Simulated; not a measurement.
Single-point calculation, with input and output: Ag

Ag (Fm-3m, 1 atom in the cell), computed with DFT, PBE, plane waves, PAW, no spin polarisation.

Figures and captions count atoms from 1; the log counts them from 0 in places.

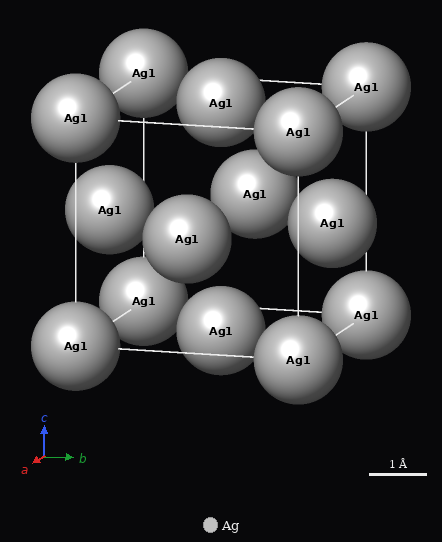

The structure as given in the input (spheres-only view of the cell 4 times as large as that of the calculation, set on its symmetry axes, seen slightly off an axis; atoms are numbered from 1 in the order of the input). An atom can appear more than once, as a periodic image.

**Results in brief**

- outcome: converged
- space group (tolerance 0.01 Å): Fm-3m (225)
- electrons treated: 19
- free energy: −7590.6638 eV
- Fermi energy: 16.930 eV
- pressure: 3.44 GPa
- largest force (length of the vector): under 0.001 eV/Å
- hardware: 4 threads of Arm Neoverse V1, 112 GiB of memory available, shared host
- peak memory: 0.25 GiB

Settings chosen away from the usual ones: kpoints.mp_grid.grid = [5, 5, 5], scf.convergence.dr2_threshold = 1e-11. These settings are looser than, or depart from, a standard set-up, so the numbers are not reference values for this system.

**Input file**
```yaml
crystal:
  lattice:
    - [0.0, 2.0450007074, 2.0450007074]
    - [2.0450007074, 0.0, 2.0450007074]
    - [2.0450007074, 2.0450007074, 0.0]
  atoms:
    - { symbol: Ag, position: [0.0, 0.0, 0.0] }
basis:
  ecutwfc: 420
  ecutrho_ratio: 4
kpoints:
  mp_grid: { grid: [5, 5, 5] }
hamiltonian:
  xc: pbe
scf:
  occupations: { method: gaussian, width: 0.05 }
  convergence: { dr2_threshold: 1.0e-11 }
output:
  forces: true
  stress: true
  write_density: true
  write_potential: true
  elf: true
  volumetric_format: npy
```

Launch command:
```bash
dft run input.yaml --threads 4 --pin off --max-ram 9216MiB --backend cpu --events-out ev --progress --plain --runs-dir out
```

**What the program printed**
```
Engine: dft, aarch64-unknown-linux-gnu
Pseudopotentials: kind: paw
Pseudopotential: Ag, paw, valence charge 19, recommended cutoff 420 eV (normal), Ag.paw
Functional definition: PBE
  parameter kappa = 0.804
  parameter beta = 0.06672455060314922
  exchange = pbe_x(kappa = kappa, mu = beta*pi^2/3)
  correlation = pbe_c(beta = beta)
Crystal: 1 atoms, lattice volume = 17.105 Å³
Basis set: ecut = 420 eV, 331 PW (Γ), exchange–correlation on 40×40×40 points (8 copies of the dense FFT grid, shifted against one another)
Bands: 14, of which v1, the nominal top of the filled ones, is band 10 counted from 1 (9 counted from 0)
Symmetry: 48 space group operations
Space group: Fm-3m (ITA 225), of the structure as read, at distance tolerance 2.6e-5 Å
k-points: 10 of 125
Non-local potential: Ag, projectors of the file, l = 0: 3, l = 1: 2, l = 2: 2, l = 3: 1
PAW form: soft (Blöchl's): semilocal exchange-correlation on the pseudo side does not see the compensation charge
PAW one-centre angular grid: Ag, 590 points (default); XC on 64 Gauss nodes
Initial density: superposition of atomic densities (neutral atoms: chi_scale 0, normalization atom), corrected by the library's trained network
Initial wavefunctions: pseudopotential atomic-orbital guess
Functional: x = pbe(κ = 0.804, μ = 0.2195149727645171), c = pbe(β = 0.06672455060314922)
SCF iter   1: F=—  HF=-7590.663651 eV  |F-HF|=—  |Δ(HF+E_count)|=         —  Δρ=1.09e-3  dr2=1.20e-4  ethr=1.77e-3  ⟨swp⟩=4.4  Hψ=704  notcnv=0
preconditioner: auto → none  [insulator: Δε(μ)=1.961 eV  Ē_g=16.316 eV  σ=0.050 eV  W_gap=0.58  n_scr=8 (ndim 8)  ℏωp=29.8 eV  f_vac=0.000  D(μ)=1.06/eV (n_scr^D=14)  ε∞_Penn≈4.3]
SCF iter   2: F=—  HF=-7590.663804 eV  |F-HF|=—  |Δ(HF+E_count)|=   1.53e-4  Δρ=6.82e-4  dr2=3.70e-5  ethr=6.33e-7  ⟨swp⟩=2.3  Hψ=282  notcnv=0
SCF iter   3: F=—  HF=-7590.663819 eV  |F-HF|=—  |Δ(HF+E_count)|=   1.45e-5  Δρ=3.01e-4  dr2=6.34e-6  ethr=1.95e-7  ⟨swp⟩=2.4  Hψ=223  notcnv=0
SCF iter   4: F=—  HF=-7590.663800 eV  |F-HF|=—  |Δ(HF+E_count)|=   1.84e-5  Δρ=1.40e-4  dr2=1.73e-6  ethr=3.34e-8  ⟨swp⟩=1.7  Hψ=149  notcnv=0
SCF iter   5: F=—  HF=-7590.663818 eV  |F-HF|=—  |Δ(HF+E_count)|=   1.79e-5  Δρ=3.91e-5  dr2=1.95e-7  ethr=9.12e-9  ⟨swp⟩=2.1  Hψ=168  notcnv=0
SCF iter   6: F=—  HF=-7590.663818 eV  |F-HF|=—  |Δ(HF+E_count)|=   6.87e-8  Δρ=7.00e-6  dr2=7.69e-9  ethr=1.03e-9  ⟨swp⟩=2.5  Hψ=189  notcnv=0
SCF iter   7: F=—  HF=-7590.663818 eV  |F-HF|=—  |Δ(HF+E_count)|=  5.34e-10  Δρ=3.92e-7  dr2=2.40e-11  ethr=4.05e-11  ⟨swp⟩=2.2  Hψ=189  notcnv=0
SCF iter   8: F=-7590.663818 eV  HF=-7590.663818 eV  |F-HF|=1.82e-12  |Δ(HF+E_count)|=  9.09e-13  Δρ=1.88e-8  dr2=5.47e-14  ethr=1.00e-12  ⟨swp⟩=5.6  Hψ=528  notcnv=0
SCF 1 converged in 8 iterations: F = -7590.663818 eV  dr2 = 5.47e-14
  greatest PAW one-centre occupation: 1.000 electrons in one spin orbital (limit 2), on the Ag atom at site 0 (counted from 0), in its partial waves of l = 0
SCF converged after 8 iterations
Free energy (F): -7590.663818 eV
Harris-Foulkes:  -7590.663818 eV  (|F-HF|=1.82e-12)
Internal energy: -7590.662494 eV  (E = F + TS)
E sigma→0 (E₀):  -7590.663156 eV
Entropy (-TS):   -0.001324 eV (-1.324 meV/atom)
Fermi energy:    16.929631 eV
--- Per-component energies (eV) ---
  E_band       = -235.198753
  E_kinetic    = 527.495703
  E_local      = -2198.823092  (includes V_loc(G=0)·N_el)
  E_nonlocal   = 79.866819
  E_hartree    = 1001.409262
  E_xc         = -185.076020
  E_vxc        = -235.188531  (∫ρ·V_xc dr)
  E_paw        = -3901.922783  (= ΣΔE_a)
  E_vpaw       = -411.368489  (= ΣTr[D̂ρ^β])
  E_aug_tail   = 0.000329  (compensation charges beyond the density's cutoff)
  E_ewald      = -2913.612712
  E_smearing   = -0.001324  (= −TS)
  E_closure    = 0.000000  (closes the sum)
  Σ components = -7590.663818   (vs F -7590.663818, Δ=0.00e0)
--- Forces (eV/Å), atoms counted from 1 ---
  atom   1  Ag    -0.00000000     0.00000000     0.00000000
  max |Σ_I F_I| component: 4.93e-32 eV/Å
--- Stress (GPa, compression-positive) ---
        3.436803       0.000000       0.000000
        0.000000       3.436803       0.000000
        0.000000      -0.000000       3.436803
  P = ⅓ Tr σ = 3.4368 GPa (34.368 kbar)
--- Band table (eV; the first three rows and the last of 10) ---
  k-point 0: bands = ["-74.6543", "-38.0468", "-38.0468", "-38.0468", "9.5365", "12.5261", "12.5261", "12.5261", "13.5583", "13.5583", "33.1742", "36.7365", "36.7365", "36.7365"]
  k-point 1: bands = ["-74.6484", "-38.1030", "-38.0553", "-38.0553", "10.6043", "12.4704", "12.7293", "12.7293", "13.5674", "13.5674", "30.3105", "33.9959", "36.9957", "36.9957"]
  k-point 2: bands = ["-74.6390", "-38.1932", "-38.0690", "-38.0690", "10.9869", "12.5565", "12.5565", "14.2037", "14.2037", "15.3679", "22.9304", "32.7168", "35.5020", "35.5020"]
  k-point 9: bands = ["-74.6332", "-38.1705", "-38.1340", "-38.0983", "11.7360", "11.8808", "12.5376", "13.6932", "14.2946", "19.5230", "25.0972", "25.5666", "27.7463", "38.3425"]
```

**File v_z.tsv**
```
# z_ang	v_es[eV]	v_tot[eV]
# format = dft-planar-average/11
# xc	pbe
# density_cutoff_ev	1680
# datasets	Ag=:simpson_from_first_knot:soft
# lattice	0.000000000	2.045000707	2.045000707
# lattice	2.045000707	0.000000000	2.045000707
# lattice	2.045000707	2.045000707	0.000000000
# sites	1
# site	47	0.000000000	0.000000000	0.000000000
0.000000	4.704486e0	-1.025615e1
0.144603	4.995692e0	-9.821061e0
0.289207	5.854982e0	-8.548113e0
0.433810	7.231045e0	-6.527876e0
0.578414	9.025972e0	-3.916922e0
0.723017	1.108904e1	-9.407926e-1
0.867620	1.323399e1	2.135816e0
1.012224	1.524109e1	4.988218e0
1.156827	1.684234e1	7.248289e0
1.301430	1.778088e1	8.612248e0
1.446034	1.805200e1	9.035034e0
1.590637	1.778088e1	8.612248e0
1.735241	1.684234e1	7.248289e0
1.879844	1.524109e1	4.988218e0
2.024447	1.323399e1	2.135816e0
2.169051	1.108904e1	-9.407926e-1
2.313654	9.025972e0	-3.916922e0
2.458258	7.231045e0	-6.527876e0
2.602861	5.854982e0	-8.548113e0
2.747464	4.995692e0	-9.821061e0
```

Run time: the run behind this took 0.28 s (wall time) on 4 threads of Arm Neoverse V1. The machine was shared, and the program was a development build.
